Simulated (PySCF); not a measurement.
# C4H7As (SMILES C#CC(C)[AsH2]): levels of theory compared

We compute a comparison of 4 runs (HF/3-21G, B3LYP/STO-3G, TPSS/6-31G*, CAM-B3LYP/def2-SVPD) of C4H7As. Input form: a Python script.

The calculation is run with PySCF 2.14.0.

## (1) The molecule

C4H7As has 12 atoms, charge 0, and is taken as a singlet. SMILES: `C#CC(C)[AsH2]`. Geometry: a GFN2-xTB relaxation, a rough one for these elements and not checked as a minimum. This is one conformer, not always the lowest.

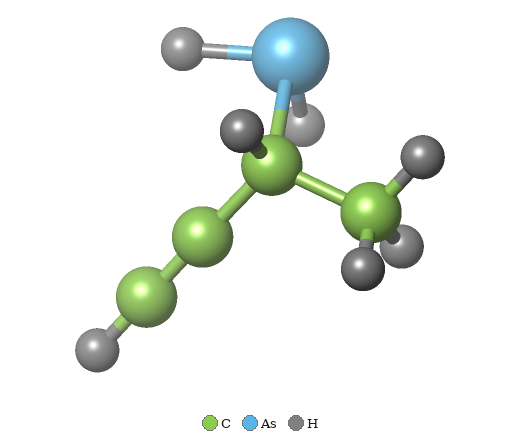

Viewed from a chosen angle; carbon green, arsenic blue, hydrogen grey.

## (2) Energy and forces at HF/3-21G (run 1)

Contents of job.py:

```python
# C#CC(C)[AsH2]
from pyscf import gto, scf

molecule = gto.M(
    atom='''
C   -1.371240   1.830390  -0.241860
C   -0.476230   1.033510  -0.220670
C    0.571150   0.044400  -0.179280
C    0.836860  -0.419980   1.253600
As   0.103340  -1.541080  -1.334490
H   -2.138940   2.545390  -0.253200
H    1.488110   0.482960  -0.597480
H    1.140070   0.416210   1.883140
H    1.628310  -1.171720   1.266710
H   -0.065330  -0.860230   1.679920
H   -0.421980  -0.694770  -2.457650
H   -1.294120  -1.665090  -0.798750
''',
    basis='3-21g',
    max_memory=1860,
    verbose=4,
)

hf = scf.RHF(molecule)
hf.conv_tol = 1e-10
hf.kernel()
if not hf.converged:
    hf = hf.newton().run(hf.mo_coeff, hf.mo_occ)

e_tot = hf.e_tot
print(f'total energy: {e_tot:.8f} hartree')
grad = hf.nuc_grad_method().kernel()
dip = hf.dip_moment()
pop, q = hf.mulliken_pop()
```

On the command line:

```
OMP_NUM_THREADS=1 python job.py
```

The log of the run:

```text
PySCF version 2.14.0

[... 70 lines left out ...]
converged SCF energy = -2378.03400057614
total energy: -2378.03400058 hartree
[... 11 lines left out ...]
Dipole moment(X, Y, Z, Debye):  0.18374,  0.14200,  0.38160
[... 85 lines left out ...]
charge of   11H =     -0.08780
```

It took 5.4 s on 1 thread of Intel Xeon Platinum 8259CL at 2.50GHz (Skylake/Cascade Lake), shared host; peak memory 0.14 GiB.

## (3) Energy and forces at B3LYP/STO-3G (run 2)

Contents of mol.xyz:

```xyz
12
C4H7As
C     -1.371240     1.830390    -0.241860
C     -0.476230     1.033510    -0.220670
C      0.571150     0.044400    -0.179280
C      0.836860    -0.419980     1.253600
As     0.103340    -1.541080    -1.334490
H     -2.138940     2.545390    -0.253200
H      1.488110     0.482960    -0.597480
H      1.140070     0.416210     1.883140
H      1.628310    -1.171720     1.266710
H     -0.065330    -0.860230     1.679920
H     -0.421980    -0.694770    -2.457650
H     -1.294120    -1.665090    -0.798750
```

Contents of job.py:

```python
# C#CC(C)[AsH2]
import pyscf.grad
from pyscf import gto, dft

mol = gto.M(
    atom='mol.xyz',
    verbose=4,
    spin=0,
    basis='sto-3g',
    max_memory=1860,
)

calc0 = dft.RKS(mol)
calc0.xc = 'b3lyp'
calc0.conv_tol = 1e-10
calc0.grids.level = 5
calc0.kernel()
if not calc0.converged:
    calc0 = calc0.newton().run(calc0.mo_coeff, calc0.mo_occ)

energy = calc0.e_tot
print(f'total energy: {energy:.8f} hartree')
grad = calc0.Gradients().kernel()
calc0.analyze()
```

On the command line:

```
OMP_NUM_THREADS=1 python job.py
```

The log of the run:

```text
PySCF version 2.14.0

[... 95 lines left out ...]
Total Energy =                       -2365.248148314576611
[... 11 lines left out ...]
MO #5   energy= -47.367600051364   occ= 2
[... 9 lines left out ...]
MO #15  energy= -0.677024727613659 occ= 2
[... 9 lines left out ...]
MO #25  energy= -0.401462743056128 occ= 2
[... 9 lines left out ...]
MO #35  energy= 0.219299204924162  occ= 0
[... 9 lines left out ...]
MO #45  energy= 1.14799615404394   occ= 0
[... 60 lines left out ...]
Dipole moment(X, Y, Z, Debye): -0.09244, -0.00664,  0.05498
```

Wall time 23 s (1 thread of Intel Xeon Platinum 8259CL at 2.50GHz (Skylake/Cascade Lake), shared host); peak memory 0.49 GiB.

Run 3 isn't shown in full; the table further down has it.

## (4) Energy and forces at CAM-B3LYP/def2-SVPD (run 4)

Contents of geometry.xyz:

```xyz
12
C4H7As
C     -1.371240     1.830390    -0.241860
C     -0.476230     1.033510    -0.220670
C      0.571150     0.044400    -0.179280
C      0.836860    -0.419980     1.253600
As     0.103340    -1.541080    -1.334490
H     -2.138940     2.545390    -0.253200
H      1.488110     0.482960    -0.597480
H      1.140070     0.416210     1.883140
H      1.628310    -1.171720     1.266710
H     -0.065330    -0.860230     1.679920
H     -0.421980    -0.694770    -2.457650
H     -1.294120    -1.665090    -0.798750
```

Contents of job.py:

```python
import pyscf.grad
from pyscf import gto, dft

mol = gto.M(
    atom='geometry.xyz',
    max_memory=1860,
    basis='def2-svpd',
    verbose=4,
)

mf = dft.RKS(mol, xc='cam-b3lyp')
mf.grids.level = 5
mf.conv_tol = 1e-10
mf.kernel()
if not mf.converged:
    mf = mf.newton().run(mf.mo_coeff, mf.mo_occ)

e_tot = mf.e_tot
print(f'total energy: {e_tot:.8f} hartree')
grad = mf.Gradients().kernel()
mf.analyze()
```

On the command line:

```
OMP_NUM_THREADS=1 python job.py
```

The log of the run:

```text
PySCF version 2.14.0

[... 123 lines left out ...]
MO #19  energy= -0.891633795822691 occ= 2
[... 30 lines left out ...]
MO #50  energy= 0.219663119939383  occ= 0
[... 30 lines left out ...]
MO #81  energy= 0.494910297358711  occ= 0
[... 30 lines left out ...]
MO #112 energy= 1.05527405535854   occ= 0
[... 30 lines left out ...]
MO #143 energy= 1.97928208598236   occ= 0
[... 30 lines left out ...]
MO #174 energy= 4.03413221944288   occ= 0
[... 189 lines left out ...]
Dipole moment(X, Y, Z, Debye):  0.31052,  0.09874,  0.36087
```

Run time: 4.7 min. Hardware: 1 thread of Intel Xeon Platinum 8259CL at 2.50GHz (Skylake/Cascade Lake), shared host; peak memory 2.3 GiB.

## (5) The series

| run | level | integration grid | energy (Eh) | dipole moment (D) | HOMO energy (eV) | LUMO energy (eV) | wall time |
| --- | --- | --- | --- | --- | --- | --- | --- |
| 1 | HF/3-21G | – | -2378.034001 | 0.45 | -9.23 | 3.85 | 5.4 s |
| 2 | B3LYP/STO-3G | 5 | -2365.248148 | 0.11 | -4.58 | 4.01 | 23 s |
| 3 | TPSS/6-31G* (spherical functions) | 5 | -2392.115609 | 0.63 | -5.66 | -0.48 | 98 s |
| 4 | CAM-B3LYP/def2-SVPD | 5 | -2392.070289 | 0.49 | -8.23 | 0.80 | 4.7 min |

## (6) Outcome

| quantity | value |
| --- | --- |
| run 4: total energy | -2392.07029 Eh |
| run 4: dipole moment | 0.49 D |
| run 4: HOMO energy | -8.23 eV |
| run 4: LUMO energy | 0.80 eV |
| run 4: HOMO–LUMO gap | 9.04 eV |
| run 4: largest force on an atom | 0.970 eV/Å |

**Reading.** The dipole moment (its size) runs from 0.11 D (B3LYP/STO-3G) to 0.63 D (TPSS/6-31G*). The two ends differ in method and basis. The HOMO–LUMO gap runs from 5.18 eV (TPSS/6-31G*) to 13.08 eV (HF/3-21G). Totals of different functionals can't be ranked against each other. In run 2 the basis is minimal, so the values are rough. All runs together took 6.8 min, the longest 4.7 min.
